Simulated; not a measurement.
# CH3ClF2OSi: molecular dynamics, part 2 of 2

The plan is to follow the molecule's vibrations and see whether its bonds hold. The start is relaxed first. Runs: 166 steps of 0.5 fs at constant energy, with velocities drawn for 700 K; 166 steps of 1 fs at constant energy, with velocities drawn for 1500 K; 166 steps of 0.5 fs under a Langevin thermostat at 400 K. SMILES of the start: CO[Si](F)(F)Cl.

RHF/def2-SVP. Earlier steps stand in the parts before.

### Step 9. The trajectory

One step in 12; energies are changes from step 0:

| time (fs) | T (K) | potential energy change (meV/atom) | total energy change (meV/atom) |
| --- | --- | --- | --- |
| 0.0 | 1500 | 0.0 | 0.00 |
| 12.0 | 642 | 89.8 | 3.54 |
| 24.0 | 746 | 76.5 | 0.70 |
| 36.0 | 575 | 94.8 | 1.73 |
| 48.0 | 633 | 89.9 | 2.77 |
| 60.0 | 960 | 55.6 | 1.27 |
| 72.0 | 804 | 72.2 | 2.28 |
| 84.0 | 950 | 57.1 | 1.80 |
| 96.0 | 643 | 87.3 | 1.15 |
| 108.0 | 638 | 89.4 | 2.75 |
| 120.0 | 722 | 79.2 | 0.98 |
| 132.0 | 539 | 99.4 | 2.79 |
| 144.0 | 1075 | 44.6 | 1.88 |
| 156.0 | 947 | 56.4 | 0.84 |
| 166.0 | 1056 | 45.3 | 0.72 |

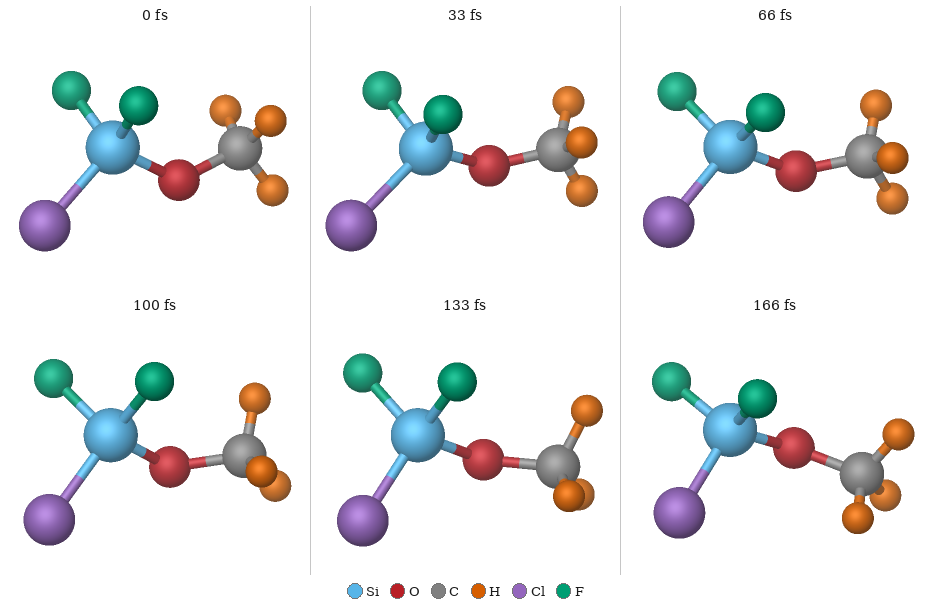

Six frames of the run, seen from a free direction. Sticks join atoms within a bonding distance in each frame.

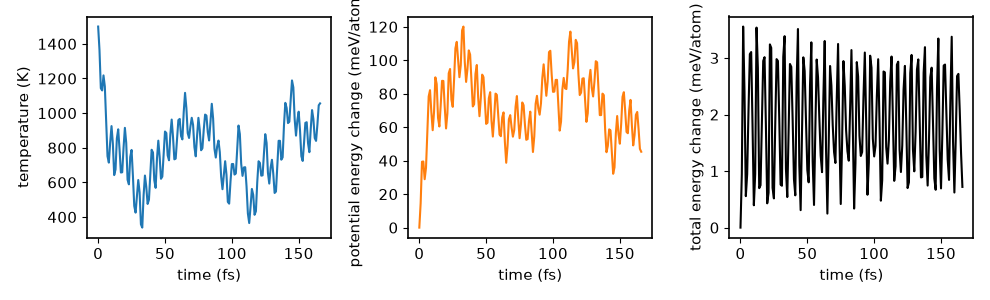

Time series of the run, each on its own scale.

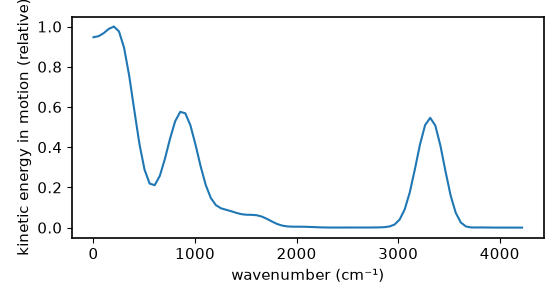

Power spectrum of the mass-weighted velocities; a run of 166 fs resolves no finer than about 400 cm⁻¹.

Maxima of the velocity power spectrum (cm⁻¹, relative height; resolution about 400 cm⁻¹): 200 (100), 850 (58), 3320 (55).

### Step 10. Snapshots as a file

Extended XYZ, with forces in eV/Å:

```xyz
9
time_fs=21.0 T=828 dE=0.6138
Si    0.081   -0.007    0.065   -1.369    2.210   -0.385
O    -0.236   -0.012    1.623    0.466   -1.844    1.163
C    -1.190   -0.520    2.594   -0.864    2.669   -2.725
H    -1.643   -1.442    2.287   -0.056   -0.519   -0.334
H    -0.718   -0.620    3.514    1.048   -0.213    1.697
H    -1.966    0.288    2.643    0.572   -1.064    0.263
Cl    1.960   -0.091   -0.753   -0.436    0.303    0.881
F    -0.700    1.378   -0.298    1.130   -0.754   -0.606
F    -0.664   -1.096   -0.791   -0.491   -0.787    0.047
9
time_fs=42.0 T=612 dE=0.8266
Si   -0.005    0.092    0.087    2.311   -2.635    0.071
O    -0.258    0.033    1.679   -0.027   -1.156   -0.044
C    -1.162   -0.656    2.589   -2.369    3.123   -4.128
H    -1.397   -1.626    2.237   -0.196   -1.060   -0.506
H    -0.730   -0.704    3.493    1.752   -0.051    3.449
H    -2.117   -0.017    2.627    1.532   -1.227    0.151
Cl    1.948   -0.128   -0.775   -1.266    0.746    1.411
F    -0.623    1.417   -0.372   -0.825    1.997   -1.083
F    -0.594   -1.135   -0.747   -0.912    0.263    0.676
9
time_fs=62.0 T=868 dE=0.5924
Si    0.049    0.099    0.044   -3.187    0.680    0.218
O    -0.192   -0.065    1.629    1.048    1.524   -1.325
C    -1.046   -0.734    2.479   -3.286    0.644   -2.112
H    -1.104   -1.753    2.170   -0.437   -0.884   -0.182
H    -0.640   -0.707    3.409    1.173    0.192    3.100
H    -2.115   -0.269    2.523    2.096   -0.816   -0.266
Cl    1.847   -0.093   -0.662    2.274    0.136   -0.352
F    -0.551    1.524   -0.541    0.663   -2.175    0.980
F    -0.708   -1.164   -0.602   -0.345    0.698   -0.062
9
time_fs=83.0 T=842 dE=0.6236
Si   -0.068    0.081   -0.029    2.820   -0.219    2.655
O    -0.036   -0.042    1.611   -0.966    0.556   -1.350
C    -0.917   -0.835    2.368   -2.808    1.528   -2.655
H    -0.836   -1.841    2.069   -0.177   -1.423   -0.508
H    -0.621   -0.774    3.329    1.006    0.348    3.618
H    -2.039   -0.496    2.318    2.286   -0.570   -0.135
Cl    1.903   -0.037   -0.551   -0.168   -0.380   -0.327
F    -0.466    1.453   -0.641   -1.167    0.816   -0.279
F    -0.954   -1.108   -0.493   -0.825   -0.657   -1.019
9
time_fs=104.0 T=794 dE=0.6555
Si   -0.010    0.048   -0.009   -1.684    0.188   -1.658
O    -0.050    0.020    1.573   -0.142   -0.363    0.380
C    -0.785   -0.911    2.328   -2.915    2.036   -1.070
H    -0.577   -1.906    2.072    0.308   -1.532   -0.649
H    -0.529   -0.759    3.319    0.454    0.278    2.185
H    -1.906   -0.687    2.199    1.772   -0.648    0.286
Cl    1.975   -0.022   -0.483   -0.559   -0.538   -0.432
F    -0.541    1.386   -0.716    0.291   -0.447    0.507
F    -1.197   -1.011   -0.511    2.475    1.028    0.451
9
time_fs=124.0 T=765 dE=0.6818
Si   -0.002    0.056   -0.024   -0.959    2.547   -0.102
O    -0.158    0.043    1.566    0.519   -0.504    0.620
C    -0.682   -0.978    2.410   -3.485    1.859   -1.848
H    -0.310   -1.943    2.201    0.523   -1.134   -0.509
H    -0.485   -0.729    3.403    0.574    0.518    1.701
H    -1.833   -0.936    2.275    2.053   -0.553    0.348
Cl    1.978   -0.065   -0.465   -0.523   -0.353   -0.350
F    -0.613    1.371   -0.764    1.249   -0.396    0.896
F    -1.137   -0.891   -0.537    0.050   -1.985   -0.755
9
time_fs=145.0 T=1189 dE=0.2895
Si   -0.106    0.178   -0.009    1.789   -3.352    0.848
O    -0.224    0.067    1.594   -0.421    0.169   -0.077
C    -0.597   -0.983    2.492   -1.792    1.299   -0.279
H    -0.012   -1.849    2.320    0.630   -0.943   -0.257
H    -0.459   -0.650    3.523    0.152    0.154   -0.345
H    -1.686   -1.214    2.359    1.097    0.084    0.066
Cl    1.914   -0.145   -0.482   -1.176    0.247    0.091
F    -0.539    1.465   -0.732   -0.671    1.605   -0.304
F    -0.962   -1.028   -0.650    0.392    0.737    0.257
9
time_fs=166.0 T=1056 dE=0.4080
Si   -0.094    0.145    0.004   -1.107    0.347   -0.606
O    -0.391    0.152    1.583   -0.552    0.473   -0.949
C    -0.492   -0.899    2.486    0.425    0.638    2.133
H     0.333   -1.566    2.328    0.345   -0.712    0.056
H    -0.399   -0.494    3.544   -0.140   -0.402   -1.498
H    -1.433   -1.429    2.429   -0.263   -0.068   -0.308
Cl    1.772   -0.207   -0.497    2.191    0.075   -0.117
F    -0.479    1.597   -0.605   -0.140   -1.641    0.570
F    -0.736   -1.131   -0.761   -0.760    1.290    0.719
```

On run 2: The temperature starts at 1500 K and averages 771 K in the second half, where it ranges from 365 to 1189 K; a mean near half the start is what vibrations about a minimum give, since they share energy equally between motion and strain. The total energy strays from its start by at most 3.56 meV/atom, 4.5 % of the mean kinetic energy, fair for a step of 1 fs. The bonding pattern survives the run.

### Step 11. Run 3

166 steps of 0.5 fs under a Langevin thermostat at 400 K, from the relaxed start.

input.yaml reads:

```yaml
crystal:
  periodic: [false, false, false]
  atoms:
    - { symbol: Si, position_ang: [0.022779, -0.013362, 0.014972] }
    - { symbol: O, position_ang: [-0.033566, -0.262201, 1.592343] }
    - { symbol: C, position_ang: [-1.111053, -0.374642, 2.489147] }
    - { symbol: H, position_ang: [-1.769148, -1.194245, 2.201156] }
    - { symbol: H, position_ang: [-0.705855, -0.575803, 3.476584] }
    - { symbol: H, position_ang: [-1.682755, 0.55256, 2.522037] }
    - { symbol: Cl, position_ang: [1.935109, -0.015608, -0.630877] }
    - { symbol: F, position_ang: [-0.661268, 1.365819, -0.373178] }
    - { symbol: F, position_ang: [-0.798343, -1.126519, -0.764885] }
basis:
  gaussian: { orbitals: def2-SVP }
hamiltonian:
  xc: hf
md:
  timestep: 0.5
  n_steps: 166
  ensemble: nvt_langevin
  temperature: 400.0
  initial_velocities: maxwell_boltzmann
  seed: 530979
  friction: 0.05
```

Started as:

```console
$ dft run input.yaml --threads 2 --pin off --max-ram 3072MiB --backend cpu --events-out ev --progress --plain --runs-dir out
```

What it wrote (excerpt; [...] marks lines left out):

```text
Warning: RAYON_NUM_THREADS=2 ignored (pool sized by the plan → 2); use --threads N
[...]
Functional definition: HF
[...]
1080 factors; integrals over basis functions are off by at most 4.1e-4 eV
[...]
mean field -28885.57725278 eV, -1061.5253846923 hartree, gradient 1.8e-5 eV, S^2 0.000000; 0 other end points of the search recorded, 0 dependent functions left out
[...]
reference -28885.57725278 eV, -1061.5253846923 hartree; 33, 33 occupied and 74, 74 virtual orbitals, 1080 factors
md step     0: t =     0.00 fs  T =   355.6 K  F+E_penalty+E_count = -28885.57725278 eV  E_kin = 0.413632 eV  (35 SCF iters)
[...]
md step    20: t =    10.00 fs  T =   530.7 K  F+E_penalty+E_count = -28885.43615743 eV  E_kin = 0.617435 eV  (34 SCF iters)
[...]
md step    40: t =    20.00 fs  T =   394.2 K  F+E_penalty+E_count = -28885.29204696 eV  E_kin = 0.458609 eV  (26 SCF iters)
[...]
md step    60: t =    30.00 fs  T =   468.2 K  F+E_penalty+E_count = -28885.22905037 eV  E_kin = 0.544643 eV  (34 SCF iters)
[...]
md step    80: t =    40.00 fs  T =   231.9 K  F+E_penalty+E_count = -28885.10908387 eV  E_kin = 0.269765 eV  (34 SCF iters)
md step    81: t =    40.50 fs  T =   215.9 K  F+E_penalty+E_count = -28885.09873889 eV  E_kin = 0.251186 eV  (26 SCF iters)
md step    82: t =    41.00 fs  T =   203.7 K  F+E_penalty+E_count = -28885.10312351 eV  E_kin = 0.237004 eV  (26 SCF iters)
```

### Step 12. More of the same log: dynamics from the start

The log, continued (excerpt; [...] marks lines left out):

```text
md step    83: t =    41.50 fs  T =   190.3 K  F+E_penalty+E_count = -28885.12344396 eV  E_kin = 0.221434 eV  (26 SCF iters)
[...]
md step   104: t =    52.00 fs  T =   400.6 K  F+E_penalty+E_count = -28885.39751010 eV  E_kin = 0.466014 eV  (34 SCF iters)
[...]
md step   125: t =    62.50 fs  T =   546.7 K  F+E_penalty+E_count = -28885.31296777 eV  E_kin = 0.635969 eV  (34 SCF iters)
[...]
md step   146: t =    73.00 fs  T =   439.5 K  F+E_penalty+E_count = -28885.02517994 eV  E_kin = 0.511317 eV  (34 SCF iters)
[...]
md step   165: t =    82.50 fs  T =   427.0 K  F+E_penalty+E_count = -28885.00720063 eV  E_kin = 0.496721 eV  (34 SCF iters)
[...]
md step   166: t =    83.00 fs  T =   422.4 K  F+E_penalty+E_count = -28884.99728533 eV  E_kin = 0.491434 eV  (36 SCF iters)
Total energy: -28884.99728533 eV, -1061.5040712815 hartree
Atom 0 at    -0.036520     0.095157    -0.061969 Å, force    -0.223241    -2.933339    -0.062625 eV/Å
Atom 1 at    -0.069728    -0.710185     1.357064 Å, force    -1.014008     1.588871     0.392676 eV/Å
Atom 2 at    -1.122029    -0.734815     2.305117 Å, force    -0.222030    -0.957946     2.069928 eV/Å
Atom 3 at    -1.976268    -1.446264     2.060719 Å, force     1.371224     0.887880    -0.190328 eV/Å
Atom 4 at    -0.677105    -1.104116     3.299231 Å, force    -0.709888     0.608682    -1.684306 eV/Å
Atom 5 at    -1.573853     0.263370     2.515693 Å, force     0.519784    -0.618345    -0.454627 eV/Å
Atom 6 at     1.865793     0.129186    -0.720093 Å, force     0.223884     0.821428     0.107519 eV/Å
Atom 7 at    -0.888490     1.435182    -0.154656 Å, force     0.547110    -0.513545     0.145862 eV/Å
Atom 8 at    -0.659528    -1.047972    -1.010270 Å, force    -0.492835     1.116314    -0.324098 eV/Å
Dipole moment:    -0.202535     0.197529     0.441751 e Å
```

It took 3.5 min on 2 threads of Arm Neoverse V1, shared host; peak memory 0.22 GiB.

### Step 13. Frames and traces

One step in 12; energies are changes from step 0:

```csv
time (fs),T (K),potential energy change (meV/atom)
0.0,356,0.0
6.0,362,18.7
12.0,606,15.5
18.0,461,25.9
24.0,397,30.2
30.0,468,38.7
36.0,387,42.0
42.0,206,46.6
48.0,286,26.4
54.0,479,21.1
60.0,450,35.8
66.0,577,42.4
72.0,556,59.1
78.0,431,76.2
83.0,422,64.4
```

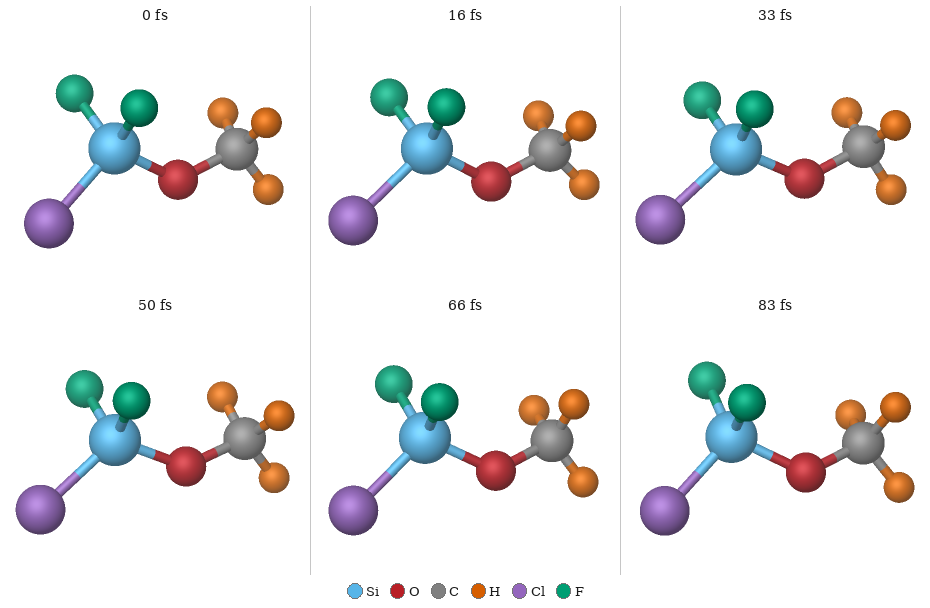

The system at six times, viewed from a free direction. Sticks join atoms within a bonding distance in each frame.

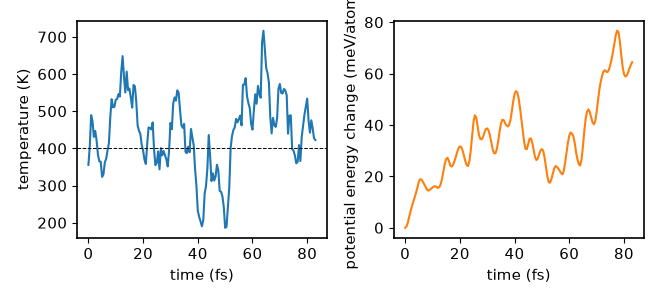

Time series of the run, each on its own scale. The dashed line is the set temperature.

### Step 14. Snapshots as a file

Extended XYZ, with forces in eV/Å:

```xyz
9
time_fs=10.5 T=533 dE=0.1447
Si    0.000   -0.057    0.024    2.154   -0.159   -0.023
O    -0.005   -0.327    1.595   -0.427   -0.217    0.137
C    -1.110   -0.468    2.474    1.245    0.827    1.202
H    -1.709   -1.296    2.151   -0.487   -0.483    0.086
H    -0.676   -0.646    3.505   -0.806    0.140   -1.350
H    -1.701    0.467    2.484    0.209   -0.548    0.064
Cl    1.948    0.081   -0.644   -0.675   -0.332    0.249
F    -0.619    1.332   -0.307   -0.941    1.146   -0.270
F    -0.788   -1.129   -0.815   -0.274   -0.374   -0.094
9
time_fs=21.0 T=358 dE=0.2711
Si    0.055   -0.097    0.020   -0.360   -0.534   -1.019
O    -0.005   -0.405    1.591    0.085   -0.566   -0.113
C    -1.089   -0.568    2.453   -1.069    2.321    1.923
H    -1.747   -1.360    2.189   -0.366   -0.934   -0.631
H    -0.790   -0.742    3.514    0.406    0.034   -1.136
H    -1.731    0.379    2.510    1.012   -1.221   -0.365
Cl    1.939    0.157   -0.685   -0.029   -0.482    0.196
F    -0.600    1.319   -0.239   -0.634    0.099   -0.132
F    -0.749   -1.193   -0.895    0.955    1.284    1.276
9
time_fs=31.0 T=520 dE=0.3238
Si    0.081   -0.130   -0.019   -0.213   -0.077    0.220
O    -0.037   -0.470    1.545    0.008   -0.637   -0.518
C    -1.145   -0.593    2.446    1.139    2.395   -0.403
H    -1.768   -1.424    2.135   -0.271    0.059    0.262
H    -0.633   -0.748    3.406   -0.922   -0.135   -0.105
H    -1.673    0.435    2.435    0.449   -2.103    0.261
Cl    1.971    0.192   -0.690   -0.084   -0.581    0.146
F    -0.567    1.304   -0.186   -0.728    0.160   -0.473
F    -0.699   -1.216   -0.925    0.622    0.918    0.609
9
time_fs=41.5 T=190 dE=0.4538
Si    0.073   -0.146   -0.080    0.550    2.054    3.137
O    -0.078   -0.540    1.501   -0.433   -0.096   -0.185
C    -1.160   -0.610    2.422   -1.459    1.142    1.019
H    -1.811   -1.480    2.278    0.563   -0.154   -0.390
H    -0.787   -0.679    3.478    0.064    0.173   -1.306
H    -1.931    0.272    2.415    2.067   -1.220   -0.456
Cl    1.967    0.203   -0.709   -0.084   -0.475    0.160
F    -0.622    1.282   -0.174   -0.360   -0.103   -0.545
F    -0.650   -1.177   -0.958   -0.909   -1.321   -1.433
9
time_fs=52.0 T=401 dE=0.1797
Si    0.058   -0.087   -0.046   -0.187   -1.316   -0.114
O    -0.128   -0.574    1.455    0.899   -0.460    0.747
C    -1.160   -0.611    2.421    0.105    0.207   -0.355
H    -1.793   -1.480    2.231    0.007    0.108    0.079
H    -0.757   -0.686    3.455   -0.069    0.240   -0.978
H    -1.728    0.307    2.265   -0.289   -0.148    0.643
Cl    1.941    0.179   -0.740   -0.031   -0.229    0.295
F    -0.651    1.298   -0.183   -0.714    0.960   -0.396
F    -0.671   -1.170   -0.980    0.279    0.637    0.079
9
time_fs=62.0 T=568 dE=0.2975
Si   -0.010   -0.042   -0.037    0.950   -0.307   -0.975
O    -0.099   -0.620    1.440    0.070    1.118   -0.025
C    -1.161   -0.594    2.352    0.562   -2.780    1.979
H    -1.879   -1.411    2.059    0.384    1.169    0.333
H    -0.653   -0.968    3.315   -1.389    1.018   -1.217
H    -1.668    0.369    2.499    0.420   -0.238   -0.302
Cl    1.917    0.134   -0.736   -0.643    0.056    0.453
F    -0.729    1.369   -0.196   -0.020   -0.439    0.042
F    -0.688   -1.133   -0.972   -0.335    0.403   -0.289
9
time_fs=72.5 T=543 dE=0.5472
Si   -0.015    0.028   -0.048   -0.381    0.208    0.326
O    -0.087   -0.670    1.402    0.807    0.651    0.600
C    -1.112   -0.658    2.357   -1.619   -1.029    0.018
H    -1.978   -1.278    1.912    1.309    0.799    1.268
H    -0.820   -1.040    3.413   -0.143    0.595   -2.331
H    -1.458    0.369    2.412   -0.305    0.067    0.643
Cl    1.871    0.132   -0.746    0.222    0.545    0.198
F    -0.835    1.437   -0.180    1.067   -1.756    0.300
F    -0.661   -1.064   -0.972   -0.957   -0.079   -1.022
9
time_fs=83.0 T=422 dE=0.5800
Si   -0.036    0.095   -0.062   -0.223   -2.933   -0.063
O    -0.070   -0.710    1.357   -1.014    1.589    0.393
C    -1.122   -0.735    2.305   -0.222   -0.958    2.070
H    -1.976   -1.446    2.061    1.371    0.888   -0.190
H    -0.677   -1.104    3.299   -0.710    0.609   -1.684
H    -1.574    0.263    2.516    0.520   -0.618   -0.455
Cl    1.866    0.129   -0.720    0.224    0.821    0.107
F    -0.888    1.435   -0.155    0.547   -0.513    0.146
F    -0.659   -1.048   -1.010   -0.493    1.116   -0.324
```

Reading of run 3. Against a set 400 K the second half averages 446 K with a spread of 115 K. The bonds all hold.

### Step 15. What came out

What follows sums up all 2 parts.

```
                                 quantity                                    value
                  relaxation of the start                 12 moves, 0.317 eV lower
                            run 1: length                      166 steps of 0.5 fs
  run 1: temperature, first and last step                            700 and 482 K
          run 1: temperature, second half            mean 379 K, from 251 to 568 K
     run 1: potential energy, second half  +33 meV/atom from this run's first step
run 1: largest change of the total energy                            0.50 meV/atom
            run 1: bonds formed or broken                                        0
                            run 2: length                        166 steps of 1 fs
  run 2: temperature, first and last step                          1500 and 1056 K
          run 2: temperature, second half           mean 771 K, from 365 to 1189 K
     run 2: potential energy, second half  +75 meV/atom from this run's first step
run 2: largest change of the total energy                            3.56 meV/atom
            run 2: bonds formed or broken                                        0
                            run 3: length                      166 steps of 0.5 fs
  run 3: temperature, first and last step                            356 and 422 K
          run 3: temperature, second half            mean 446 K, from 186 to 717 K
     run 3: potential energy, second half  +41 meV/atom from this run's first step
            run 3: bonds formed or broken                                        0
```

Mean temperatures of the second halves: 379 K, 771 K, 446 K. No bond formed or broke in any run. A run of 83 fs with 9 atoms shows the motion but fixes no equilibrium value. The nuclei move classically, without zero-point motion, which matters most for hydrogen.
